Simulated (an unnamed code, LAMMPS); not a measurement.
# Relaxing amorphous SiO2 (96 atoms), part 2 of 4

Wanted: the relaxed structure of amorphous SiO2 (96 atoms) and its electronic structure.

unnamed code; Kohn-Sham DFT, PBE, PAW (set soft_2), plane waves.

The cell: 32 Si and 64 O. The quench rate of 50 K/ps far exceeds what a furnace or splat quench reaches. The network of bonds at the start is that of the classical potential that made the cell. Only the Γ point is sampled in the main run, in a cell whose shortest periodic width is 11 Å.

So far. Step 3 (Single point at the start): The r.m.s. force component of 0.66 eV/Å sets the starting point.

**4. Cell and atoms relaxed**

Cell and atoms are freed together, to release stress as well as forces.

Contents of input.yaml:

```yaml
crystal:
  lattice:
    - [11.3216, 0.0, 0.0]
    - [0.0, 11.3216, 0.0]
    - [0.0, 0.0, 11.3216]
  atoms:
    [... the 96 atom lines of step 3 ...]
kpoints:
  mp_grid: { grid: [1, 1, 1] }
hamiltonian:
  xc: pbe
scf:
  occupations: { method: fermi_dirac, width: 0.025 }
output:
  forces: true
relax:
  f_tol: 0.04
  max_steps: 250
  cell: {}
```

Run with:

```sh
> dft run input.yaml --threads 4 --pin off --max-ram 8192MiB --backend cpu --events-out ev --progress --plain --runs-dir out
```

Numbers of over 12 decimals in the logs are rounded to 6 here.

The log of the run:

```text
[...]
Crystal: 96 atoms, lattice volume = 1451.187 Å³
Basis set: ecut = 420 eV, 28353 PW (Γ), exchange–correlation on 160×160×160 points (8 copies of the dense FFT grid, shifted against one another)
Bands: 352, of which v1, the nominal top of the filled ones, is band 256 counted from 1 (255 counted from 0)
Symmetry: 1 space group operations
[...]
k-points: 1
[...]
SCF iter   1: F=—  HF=-56759.723382 eV  |F-HF|=—  |Δ(HF+E_count)|=         —  Δρ=1.89e-3  dr2=4.62e-2  ethr=1.77e-3  ⟨swp⟩=7.0  Hψ=1732  notcnv=0  defer=54
[...]
SCF iter   9: F=-56759.722796 eV  HF=-56759.722796 eV  |F-HF|=6.58e-9  |Δ(HF+E_count)|=   4.67e-8  Δρ=5.58e-7  dr2=5.62e-9  ethr=1.95e-11  ⟨swp⟩=4.0  Hψ=1046  notcnv=0
SCF 1 converged in 9 iterations: F = -56759.722796 eV  dr2 = 5.62e-9
[...]
relax step   1: F+E_penalty+E_count = -56759.72279579 eV  Δ(F+E_penalty+E_count) = +0.000e0 eV  max|allowed force component| = 2.270e0 eV/Å  Δτ_max = 0.0000 Å  P = -0.112 GPa  Ω = 1451.187 Å³  (9 SCF iters, dr2 threshold 1.00e-7 eV, accepted)
[... from here on, the SCF cycles and remarks between the steps are left out ...]
relax step   2: F+E_penalty+E_count = -56761.92415857 eV  Δ(F+E_penalty+E_count) = -2.201e0 eV  max|allowed force component| = 1.662e0 eV/Å  Δτ_max = 0.0761 Å  P = -0.069 GPa  Ω = 1447.922 Å³  energy of the carried Pulay correction = +1.051e-2 eV  (7 SCF iters, dr2 threshold 9.60e-6 eV, accepted)
relax step   3: F+E_penalty+E_count = -56764.37775645 eV  Δ(F+E_penalty+E_count) = -2.454e0 eV  max|allowed force component| = 6.408e-1 eV/Å  Δτ_max = 0.1654 Å  P = +0.168 GPa  Ω = 1412.753 Å³  energy of the carried Pulay correction = +1.252e-1 eV  (7 SCF iters, dr2 threshold 9.60e-6 eV, accepted)
relax step   4: F+E_penalty+E_count = -56764.95030702 eV  Δ(F+E_penalty+E_count) = -5.726e-1 eV  max|allowed force component| = 1.518e-1 eV/Å  Δτ_max = 0.2000 Å  P = +0.017 GPa  Ω = 1385.568 Å³  energy of the carried Pulay correction = +2.157e-1 eV  (7 SCF iters, dr2 threshold 9.60e-6 eV, accepted)
relax step   5: F+E_penalty+E_count = -56765.00325455 eV  Δ(F+E_penalty+E_count) = -5.295e-2 eV  max|allowed force component| = 7.548e-2 eV/Å  Δτ_max = 0.1938 Å  P = -0.000 GPa  Ω = 1385.238 Å³  energy of the carried Pulay correction = +2.169e-1 eV  (7 SCF iters, dr2 threshold 1.44e-6 eV, accepted)
relax step   6: F+E_penalty+E_count = -56765.00582511 eV  Δ(F+E_penalty+E_count) = -2.571e-3 eV  max|allowed force component| = 6.490e-2 eV/Å  Δτ_max = 0.0214 Å  P = +0.009 GPa  Ω = 1384.891 Å³  energy of the carried Pulay correction = +2.180e-1 eV  (7 SCF iters, dr2 threshold 3.56e-7 eV, accepted)
relax step   7: F+E_penalty+E_count = -56765.00489260 eV  Δ(F+E_penalty+E_count) = +9.325e-4 eV  max|allowed force component| = 4.603e-3 eV/Å  Δτ_max = 0.0045 Å  P = -0.004 GPa  Ω = 1385.380 Å³  energy of the carried Pulay correction = +2.164e-1 eV  (6 SCF iters, dr2 threshold 2.63e-7 eV, accepted)
relax step   8: F+E_penalty+E_count = -56764.92949662 eV  Δ(F+E_penalty+E_count) = +7.540e-2 eV  max|allowed force component| = 5.644e-3 eV/Å  Δτ_max = 0.0000 Å  P = -0.147 GPa  Ω = 1385.380 Å³  stress off target by 3.32e-1 GPa  SCF on the basis re-selected at this cell (its energy is not comparable with the rows above)  (7 SCF iters)
relax step   9: F+E_penalty+E_count = -56764.94517983 eV  Δ(F+E_penalty+E_count) = -1.568e-2 eV  max|allowed force component| = 1.061e-2 eV/Å  Δτ_max = 0.0209 Å  P = +0.002 GPa  Ω = 1383.020 Å³  energy of the carried Pulay correction = +7.891e-3 eV  (7 SCF iters, dr2 threshold 2.75e-7 eV, accepted)
relax step  10: F+E_penalty+E_count = -56764.93636118 eV  Δ(F+E_penalty+E_count) = +8.819e-3 eV  max|allowed force component| = 1.072e-2 eV/Å  Δτ_max = 0.0000 Å  P = -0.009 GPa  Ω = 1383.020 Å³  stress off target by 1.70e-2 GPa  SCF on the basis re-selected at this cell (its energy is not comparable with the rows above)  (6 SCF iters)
[...]
SCF converged after 6 iterations
Free energy (F): -56764.936361 eV
[...]
Internal energy: -56764.936361 eV  (E = F + TS)
E sigma→0 (E₀):  -56764.936361 eV
Fermi energy:    4.098099 eV
[...]
--- Forces (eV/Å), atoms counted from 1 ---
  atom   1  Si    -0.00075690    -0.00444971    -0.00330989
  atom   2  Si     0.00183342    -0.00071186    -0.00036886
  atom   3  Si    -0.00057752     0.00618892    -0.00314706
  atom   4  Si     0.00558122     0.00316876     0.00620308
  atom   5  Si     0.00309873     0.00370177    -0.00130021
  atom   6  Si    -0.00197951    -0.00480621    -0.00143849
  atom   7  Si     0.00057788    -0.00383550     0.00826584
  atom   8  Si     0.00304841     0.00655079    -0.00020656
  atom   9  Si     0.00505101     0.00109513    -0.00441308
  atom  10  Si     0.00406052    -0.00518718    -0.00113392
  atom  11  Si    -0.00573595    -0.00281851    -0.00610341
  atom  12  Si    -0.00498367    -0.00181547     0.00470236
  atom  13  Si     0.00491821     0.00114233     0.00076827
  atom  14  Si     0.00022351    -0.00028316     0.00262532
[...]
atom  95  O     -0.00432272     0.00216055     0.00130403
  atom  96  O     -0.00274973    -0.00273464    -0.00243555
  max |Σ_I F_I| component: 2.65e-5 eV/Å
--- Stress (GPa, compression-positive) ---
       -0.004895      -0.008144       0.000387
       -0.008143      -0.007028      -0.003733
        0.000385      -0.003735      -0.014356
  P = ⅓ Tr σ = -0.0088 GPa (-0.088 kbar)
--- Relaxed structure (8 steps of the walk, 8 accepted, 2 SCFs on fresh bases) ---
  F+E_penalty+E_count = -56764.93636118 eV   max|allowed force component| = 1.072e-2 eV/Å   (the final SCF, on the basis selected at the relaxed cell)
  cell:  # Å, volume = 1383.0201 Å³
    - [11.224418, -0.397341, 0.063051]
    - [-0.397341, 11.284000, -0.252310]
    - [0.063051, -0.252310, 10.939002]
  atoms:
    - { symbol: Si, position: [0.195052, 0.661728, 0.188833] }
    - { symbol: Si, position: [0.920254, 0.269966, 0.209098] }
    - { symbol: Si, position: [0.438206, 0.554457, 0.864465] }
    - { symbol: Si, position: [0.011464, 0.089919, 0.569164] }
[...]
- { symbol: O, position: [0.952958, 0.368199, 0.707800] }
```

The job ended after 2.2 min (4 threads of Arm Neoverse V1, shared host; peak memory 1.7 GiB; 8.5 min of CPU time).

The steps of the relaxation:

```tsv
step	energy less that of the first step (eV)	largest force component (eV/Å)	pressure (GPa)	volume (Å³)
1	0.0000	2.2696	-0.11	1451.19
2	-2.2014	1.6615	-0.07	1447.92
3	-4.6550	0.6408	0.17	1412.75
4	-5.2275	0.1518	0.02	1385.57
5	-5.2805	0.0755	0.00	1385.24
6	-5.2830	0.0649	0.01	1384.89
7	-5.2821	0.0046	0.00	1385.38
8*	-5.2067	0.0056	-0.15	1385.38
9	-5.2224	0.0106	0.00	1383.02
10*	-5.2136	0.0107	-0.01	1383.02
```

Relaxation steps marked * repeat the geometry before them on a plane-wave basis chosen anew for their cell, so energy and pressure can jump there.

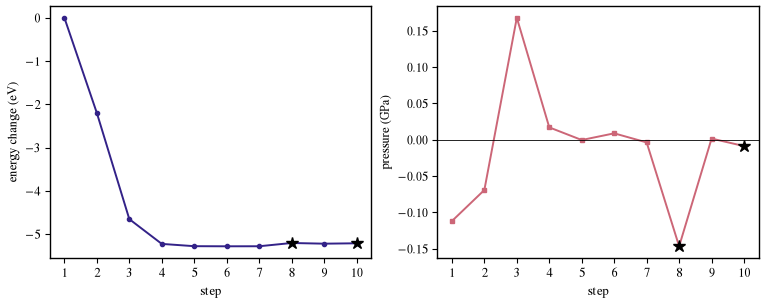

Energy and pressure along the relaxation. Stars mark steps on a basis chosen anew.

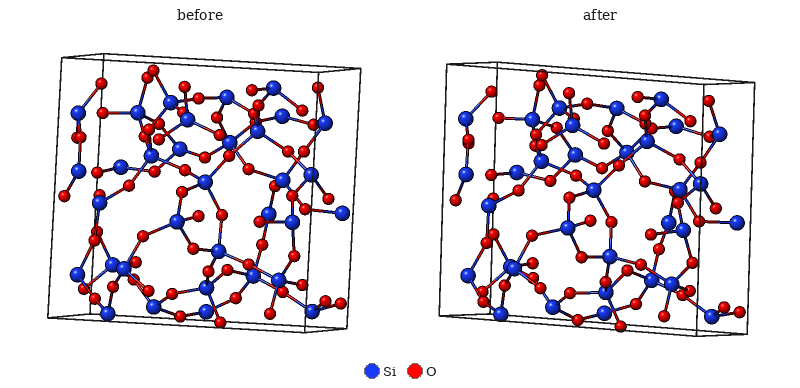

Before and after, at one scale.

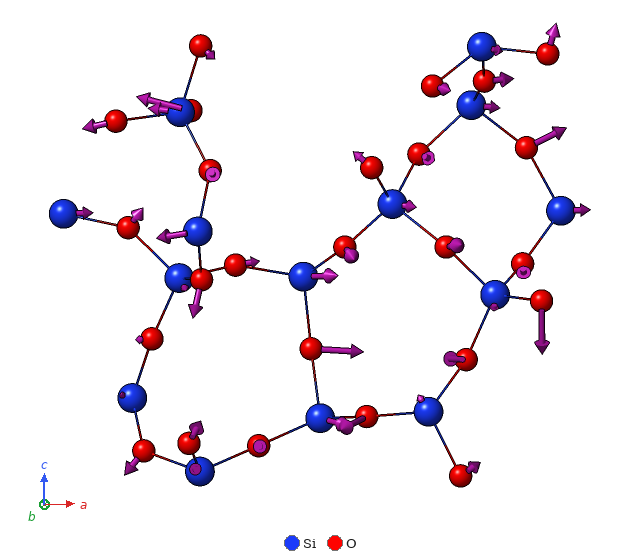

Displacements in the relaxation, exaggerated, measured against the changing cell; the longest in the cell stands for 0.35 Å. Drawn is a slice 4 Å thick, seen along the normal of the ac plane.

```tsv
cell as run	before	after	change
a (Å)	11.322	11.232	-0.8 %
b (Å)	11.322	11.294	-0.2 %
c (Å)	11.322	10.942	-3.4 %
α (°)	90.00	92.61	+2.9 %
β (°)	90.00	89.30	-0.8 %
γ (°)	90.00	94.05	+4.5 %
volume (Å³/atom)	15.12	14.41	-4.7 %
```

The atoms that moved most (Å, as changes of fractional coordinates times the final cell):

```tsv
atom	dx	dy	dz	length
O38	-0.157	-0.311	-0.042	0.351
O85	0.108	0.161	-0.285	0.345
O83	-0.264	0.139	0.135	0.327
O49	0.010	0.097	-0.287	0.303
O56	-0.278	0.080	0.067	0.297
O86	0.109	-0.236	-0.143	0.297
O35	0.216	-0.002	0.200	0.294
O96	-0.184	-0.228	0.005	0.293
```

The relaxation changed the energy by -54.3 meV/atom, and atoms moved by 0.18 Å r.m.s., 0.35 Å at most.

**5. Structure statistics after relaxation**

Bonds before and after, by the cutoffs listed below:

```tsv
pair	bonds before	bonds after	mean before (Å)	mean after (Å)	spread before (Å)	spread after (Å)
O-Si	128	128	1.628	1.633	0.024	0.013
```

Density 2.31 g/cm³, 14.41 Å³ an atom.

g(r), total and by pair (bins of 0.2 Å):

```tsv
r (Å)	total	O-O	O-Si	Si-Si
1.60	5.75	0.00	12.95	0.00
1.80	0.00	0.00	0.00	0.00
2.00	0.00	0.00	0.00	0.00
2.20	0.00	0.00	0.00	0.00
2.40	0.00	0.00	0.00	0.00
2.60	2.53	5.70	0.00	0.00
2.80	0.83	1.67	0.03	0.66
3.00	0.71	0.47	0.23	3.58
3.20	0.79	0.52	0.49	3.08
3.40	0.59	0.56	0.76	0.00
3.60	0.75	0.64	1.02	0.09
3.80	1.09	0.63	1.80	0.07
4.00	1.18	0.64	1.81	0.74
4.20	1.27	0.52	2.23	0.49
4.40	0.92	0.83	0.89	1.34
4.60	0.86	1.11	0.45	1.52
4.80	1.01	1.55	0.53	0.79
5.00	1.17	1.71	0.60	1.24
5.20	1.19	1.45	0.83	1.62
5.40	1.00	1.01	0.93	1.25
```

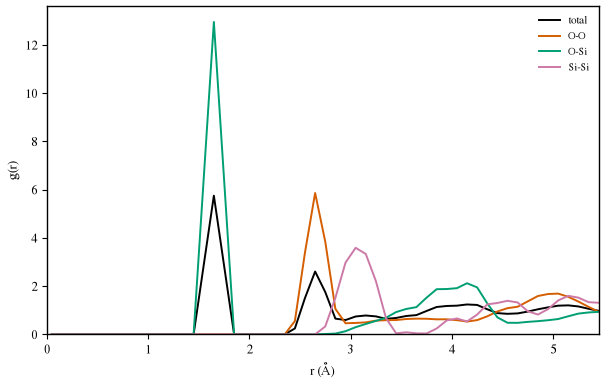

Pair distribution functions, lightly smoothed.

Bonds by pair of elements; cutoffs follow the first minimum of g(r), held within bounds set by covalent radii, and pairs that aren't listed don't count as bonded:

```tsv
pair A-B	cutoff (Å)	bonds	mean length (Å)	spread (Å)	shortest (Å)	B about A	A about B
O-Si	2.08	128	1.63	0.013	1.61	2	4
```

How many atoms have how many bonded neighbours:

```tsv
element	mean	2	4
O	2	64	0
Si	4	0	32
```

Bond angles, per cent of each kind in bins of 5°:

```tsv
angle (°)	O-Si-O	Si-O-Si
95–100	1.0	0.0
100–105	8.8	0.0
105–110	47.4	0.0
110–115	35.9	0.0
115–120	4.7	3.1
120–125	0.5	4.7
125–130	1.0	10.9
130–135	0.5	18.8
135–140	0.0	9.4
140–145	0.0	9.4
145–150	0.0	7.8
150–155	0.0	9.4
155–160	0.0	10.9
160–165	0.0	6.2
165–170	0.0	7.8
170–175	0.0	1.6
```

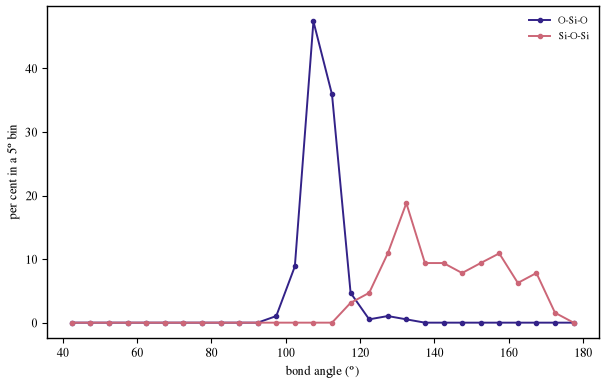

Distributions of the most common bond angles.

Bond angles (no mean is given where the spread exceeds 20°):

```tsv
angle	count	mean (°)	spread (°)
O-Si-O	192	110	4.3
Si-O-Si	64	143	14.3
```

Oxygen atoms by the number of network formers (Si, P, Ge, B, Al, As, Ga) bound to them:

```tsv
network formers bound to O	O atoms	per cent
0	0	0
1	0	0
2	64	100
```

Network units: each former by its oxygen neighbours and how many of them bridge to another former:

```tsv
former	O neighbours	bridging O	atoms
Si	4	4	32
```

Rings of the network by King's shortest-path rule, up to 12 atoms, one path for each pair of neighbours; H, halogens, alkali and alkaline-earth atoms are left out, and the last column divides by all other atoms, bonded or not:

```tsv
ring size (atoms)	rings	per network atom
6	1	0.01
8	6	0.062
10	10	0.104
12	19	0.198
```

By these cutoffs all O atoms have 2 and all Si atoms have 4 bonded neighbours. The O-Si-O angle averages 110° with a spread of 4°. 100 % of the oxygens bridge two formers (Si) and 0 % are non-bridging. The commonest Si unit has 4 oxygens, 4 of them shared with other formers (32 of 32 atoms). Rings of 12 atoms are the most common (53 % of those counted); sizes run from 6 to 12, where the search stops.

(Part 2 of 4 ends here.)

[Logs are printed without paths, hosts, clocks, repeated set-up lines and the standing remarks that a program may print on its own settings, such as how far it seeks lower states.]

[Hosts, paths, dates, database ids (printed as entryN), source tags and the programs' standing remarks are cut or masked in the printed files.]
